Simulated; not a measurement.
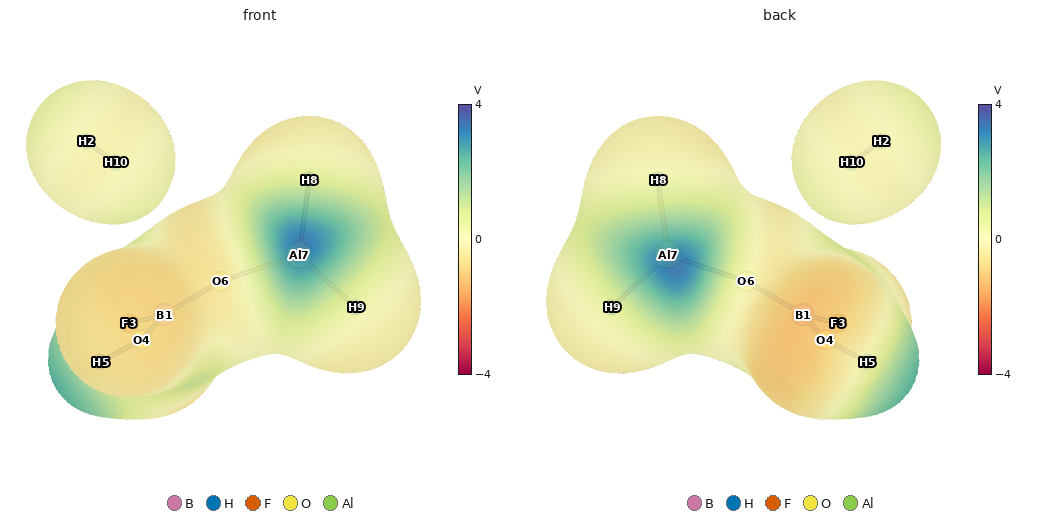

Figure. AlBFH3O2···H2. The molecular electrostatic potential painted on the density surface at 0.002 e/bohr³, seen from the front and from behind; red is negative and blue positive.

All numbers below come from RKS BLYP/6-31G*.

Input

```
crystal:
  periodic: [false, false, false]
  atoms:
    - { symbol: B, position_ang: [-0.08632, 0.503791, 0.034712] }
    - { symbol: H, position_ang: [-0.171327, -1.38499, 1.518306] }
    - { symbol: F, position_ang: [0.877889, -0.079066, -0.724815] }
    - { symbol: O, position_ang: [-1.406874, 0.369736, -0.318318] }
    - { symbol: H, position_ang: [-1.492015, -0.190227, -1.117224] }
    - { symbol: O, position_ang: [0.273924, 1.259666, 1.132492] }
    - { symbol: Al, position_ang: [0.82838, 2.580948, 2.079754] }
    - { symbol: H, position_ang: [1.185613, 2.256184, 3.598762] }
    - { symbol: H, position_ang: [0.955451, 4.01693, 1.401196] }
    - { symbol: H, position_ang: [0.02798, -0.813372, 1.891037] }
basis:
  gaussian: { orbitals: "6-31G*" }
hamiltonian:
  xc: blyp
relax:
  f_tol: 0.03
  max_steps: 50
output:
  orbitals: {}
```

Command:

```sh
dft run input.yaml --threads 2 --pin off --max-ram 3072MiB --backend cpu --events-out ev --progress --plain --runs-dir out
```

The fields are those of the relaxed geometry.

Where is the surface potential most negative and most positive?

Answer. The most negative region (about −1.2 V) lies over O4, the most positive (about +3.3 V) over Al7. O4 is a likely acceptor of a hydrogen bond.

Time and hardware: the BLYP/6-31G* relaxation behind this (10 atoms in its input) took 11 s (wall time) on 2 threads of AMD EPYC 9R45 (Zen 5), with a peak memory of 0.17 GiB. The host was shared, and the program was a development build.
